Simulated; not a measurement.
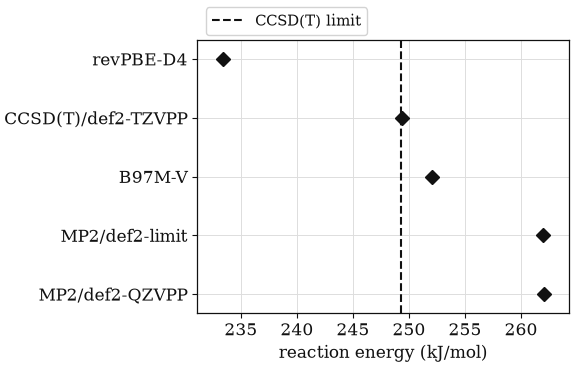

Electronic reaction energy of CH₅BO₂ (COBO) + CH₄Zn ([CH3][ZnH]) → CH₅BOZn (CO[BH][ZnH]) + CH₄O (CO) (SMILES in brackets) at several levels (functionals in def2-TZVPP unless a basis is named), isolated molecules at PBE0-D4 triple-zeta geometries, minima by their frequencies, no zero-point or thermal terms. The line is frozen-core CCSD(T) at the basis limit (MP2 extrapolated from triple and quadruple zeta, plus CCSD(T) less MP2 in a smaller set). Choice of cores on heavy atoms: Zn/Cu 3s3p. The distance of CCSD(T)/def2-TZVPP and MP2/def2-QZVPP to the limit includes basis error.

**What range do the values span, the line included?**

From 233.4 kJ/mol (revPBE-D4) to 262.0 kJ/mol (MP2/def2-QZVPP).

**What do zero-point energy and temperature add?**

Zero-point change 1.6 kJ/mol; at 298.15 K and 1 bar the CCSD(T) limit plus thermal terms gives an enthalpy of reaction of 252.1 and a free energy of 247.7 kJ/mol (harmonic PBE0-D4 modes, ideal gas).

Caveats: no scalar relativity up to krypton; one conformer of each flexible molecule.
